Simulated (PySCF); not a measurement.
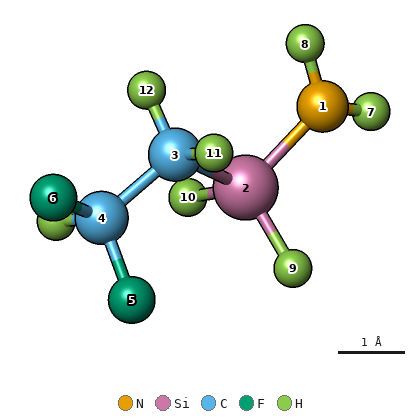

The structure as given in the input (ball-and-stick view, seen at a tilt; atoms are numbered from 1 in the order of the input). Bond lengths as drawn: C–C 1.50 Å, C–F 1.36 Å, C–H 1.09 to 1.10 Å, C–Si 1.91 Å, H–N 1.01 Å, H–Si 1.46 to 1.47 Å and N–Si 1.72 Å.

# Excited-state calculation of C₂H₇F₂NSi

C₂H₇F₂NSi, computed with TDDFT wB97X-D/def2-SVPD, vertical, gas phase, core orbitals frozen in the response (PySCF 2.14.0).

The geometry comes from this level: GFN2-xTB. It belongs to a series of runs on one base structure; here: wB97X-D/def2-SVPD; 25 states.

What the program printed:
```
coarse grid: 11376 points
cycle   1  E = -623.7701157763  dE =  6.081e-01  |g| = 7.678e-01  |ddm| = 4.174e+00
cycle   2  E = -623.7682100182  dE =  1.906e-03  |g| = 8.427e-01  |ddm| = 1.673e+00
cycle   3  E = -623.8864460532  dE = -1.182e-01  |g| = 5.598e-02  |ddm| = 7.237e-01
cycle   4  E = -623.8870242221  dE = -5.782e-04  |g| = 2.409e-02  |ddm| = 1.046e-01
cycle   5  E = -623.8871573798  dE = -1.332e-04  |g| = 6.286e-03  |ddm| = 6.812e-02
cycle   6  E = -623.8871668159  dE = -9.436e-06  |g| = 1.741e-03  |ddm| = 1.752e-02
final grid: 106152 points
cycle   7  E = -623.9668487707  dE = -9.740e-05  |g| = 9.641e-03  |ddm| = 1.391e-01
cycle   8  E = -623.9668479123  dE =  8.584e-07  |g| = 1.056e-02  |ddm| = 2.181e-02
cycle   9  E = -623.9668669799  dE = -1.907e-05  |g| = 3.924e-04  |ddm| = 9.710e-03
cycle  10  E = -623.9668670310  dE = -5.109e-08  |g| = 2.986e-04  |ddm| = 2.837e-03
cycle  11  E = -623.9668670490  dE = -1.801e-08  |g| = 6.402e-05  |ddm| = 5.440e-04
cycle  12  E = -623.9668670502  dE = -1.141e-09  |g| = 1.840e-05  |ddm| = 2.583e-04
cycle  13  E = -623.9668670503  dE = -1.593e-10  |g| = 6.515e-06  |ddm| = 1.231e-04
```

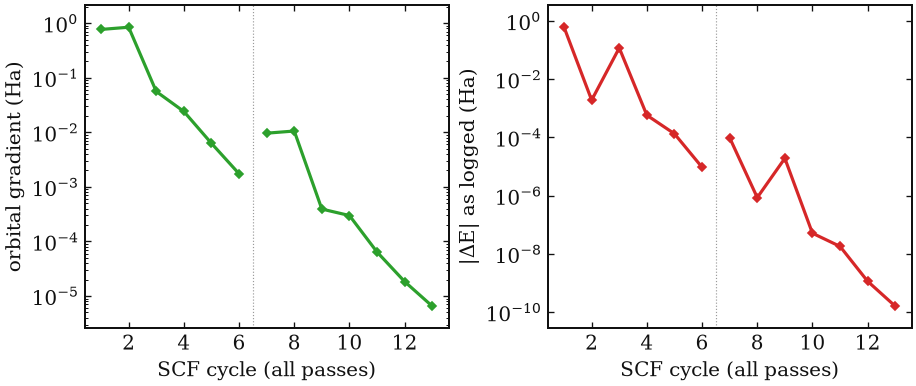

Convergence of the self-consistent field: orbital gradient and size of the energy change against the SCF cycle. The dotted line marks the change from a coarse to the final integration grid. The first 6 cycles use a coarse grid, the final grid takes over at cycle 7, and the field converges after 13 cycles in all.

```
converged SCF energy = -623.9668670503

Static polarisability (au): isotropic 60.632, principal 54.910 58.826 68.161

Singlet excitations
state   eV       nm        f      main configurations
  1   6.6142    187.5   0.02202   H->L 0.95
  2   7.5593    164.0   0.00894   H->L+1 0.72, H->L+2 0.09
  3   8.2470    150.3   0.01365   H->L+3 0.60, H->L+2 0.13
  4   8.2908    149.5   0.04264   H->L+2 0.62, H->L+3 0.17
  5   8.7551    141.6   0.03855   H->L+6 0.33, H-1->L 0.30
  6   8.7982    140.9   0.01831   H-1->L 0.46, H->L+6 0.16, H-3->L 0.11
  7   9.1186    136.0   0.04937   H->L+7 0.75, H->L+8 0.09
  8   9.1602    135.4   0.05525   H-1->L+1 0.35, H-3->L 0.27
  9   9.2601    133.9   0.05241   H-1->L+1 0.47, H-3->L 0.25
 10   9.5147    130.3   0.03737   H->L+5 0.27, H->L+4 0.27
 11   9.5381    130.0   0.05922   H-2->L+1 0.54, H-2->L 0.10
 12   9.6783    128.1   0.02975   H-3->L+1 0.38, H->L+8 0.08
 13   9.7759    126.8   0.00908   H->L+4 0.24, H-2->L 0.12
 14   9.8841    125.4   0.03845   H-1->L+2 0.17, H-2->L 0.15, H-1->L 0.08
 15   9.9256    124.9   0.06346   H-1->L+2 0.26, H-1->L+3 0.17, H-2->L+1 0.09
 16  10.0638    123.2   0.03230   H->L+9 0.24, H->L+8 0.23, H->L+11 0.10
 17  10.1522    122.1   0.04584   H-1->L+3 0.47, H-1->L+2 0.27
 18  10.2250    121.3   0.02466   H-3->L+2 0.33, H->L+9 0.11
 19  10.4165    119.0   0.03266   H->L+5 0.19, H->L+11 0.16, H->L+8 0.10
 20  10.4258    118.9   0.03583   H-2->L+4 0.16, H-1->L+4 0.14, H-2->L 0.12
 21  10.4962    118.1   0.05608   H-2->L+2 0.26, H-1->L+4 0.21
 22  10.5893    117.1   0.06958   H->L+10 0.25, H->L+9 0.10
 23  10.6520    116.4   0.03369   H-1->L+4 0.21, H-2->L+4 0.20
 24  10.7349    115.5   0.17876   H-4->L 0.20, H-2->L+2 0.16, H-5->L 0.13
 25  10.8089    114.7   0.00303   H-1->L+7 0.30, H-3->L+2 0.14, H-1->L+6 0.09

Triplet excitations (Tamm-Dancoff, eV): 6.3389 7.3888
```

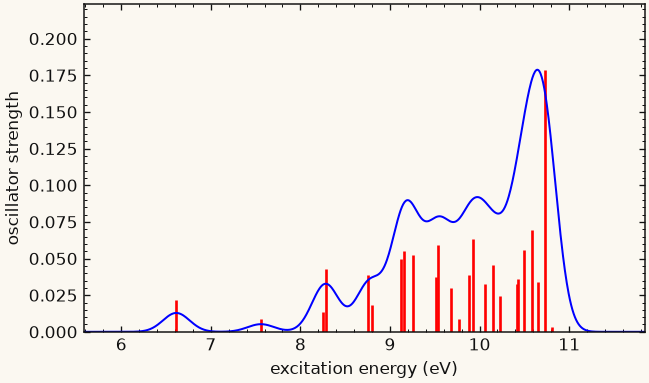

Computed excitations as sticks (degenerate states added up, dark ones marked on the axis), with a Gaussian envelope of 0.35 eV full width at half maximum, scaled to the tallest. Of the 25 states the lowest lies at 6.61 eV (f = 0.022); the strongest line is at 10.73 eV, or 115 nm (f = 0.179).

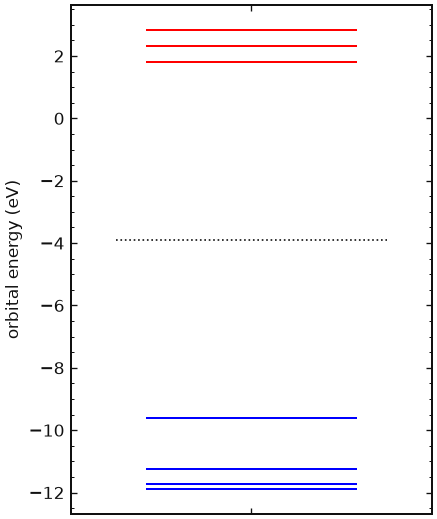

Orbital energies near the frontier; the dotted line parts filled from empty levels, and levels within 0.02 eV of each other stand side by side. Highest filled −9.59 eV, lowest empty 1.81 eV, 11.40 eV apart.

This output came from the following input.

The input:
```
{"job": {"kind": "uv", "xc": "wB97X-D", "basis": "def2-SVPD", "nstates": 25, "ntriplets": 2, "tda": false}, "charge": 0, "multiplicity": 1}
N      2.291323    -0.381073    -0.079131
Si     0.693141    -0.726009    -0.608990
C     -0.374462     0.572528     0.288150
C     -1.820142     0.443245    -0.094309
F     -2.306639    -0.789465     0.207552
F     -2.604431     1.319668     0.594898
H      3.041942    -0.985599    -0.367240
H      2.616860     0.570656    -0.027174
H      0.391820    -2.080971    -0.162739
H      0.436206    -0.591574    -2.054931
H     -0.296519     0.444751     1.367396
H     -0.061041     1.588839     0.054050
H     -2.012447     0.615492    -1.163995
```

The first line tells a small driver script what to run in PySCF; the rest is the geometry in Å.

Command:
```bash
OMP_NUM_THREADS=1 python <driver script> task.json out
```

Key numbers:

```json
{"quantity": "outcome", "value": "converged"}
{"quantity": "total energy", "value": "−623.966867 hartree"}
{"quantity": "HOMO", "value": "−9.59 eV"}
{"quantity": "LUMO", "value": "1.81 eV"}
{"quantity": "dipole moment", "value": "3.43 D"}
{"quantity": "mean polarisability", "value": "60.63 a.u."}
{"quantity": "lowest singlet excitation", "value": "6.61 eV"}
{"quantity": "hardware", "value": "1 CPU thread, shared host"}
{"quantity": "wall time", "value": "41 s"}
{"quantity": "peak memory", "value": "0.82 GiB"}
```

Remarks:

Settings chosen away from the usual ones: wB97X-D/def2-SVPD; 25 states.

Hardware: one thread of Arm Neoverse V1. The machine was shared with other jobs.
